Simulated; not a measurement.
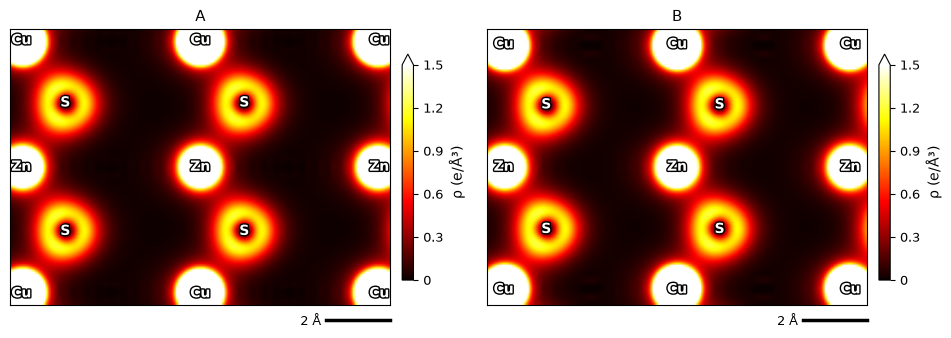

Zn3CuS4. The valence pseudo-density of two cells that differ in size, on the (11̄0) plane of each (indices in the axes of the calculation cell), at one length scale and on one colour scale: A has 21.5 Å³ an atom and B 19.6.

Space group P-43m; a generated structure, not necessarily the stable one; computed without spin polarisation.

Theory: DFT PBE, scalar-relativistic, plane waves, PAW.

The density is the valence pseudo-density of a PAW calculation; it isn't the true density close to the nuclei.

Question: What changes from the larger cell to the smaller?

Answer: From the larger cell to the smaller, the shortest Zn–S contact goes from 2.42 to 2.35 Å, and the density at its midpoint from 0.45 to 0.51 e/Å³; Cu–S goes from 2.37 to 2.30 Å, and the density at its midpoint from 0.47 to 0.54 e/Å³; the pressure goes from −5 to 0.0 GPa.

Wall times with 8 atoms in the input: PBE cell relaxation, 9.4 s on 3 threads; PBE relaxation, 25 s on one thread. They ran on Intel Xeon Platinum 8375C (Ice Lake). This isn't a like-for-like benchmark. The hosts were shared, and the program was a development build.
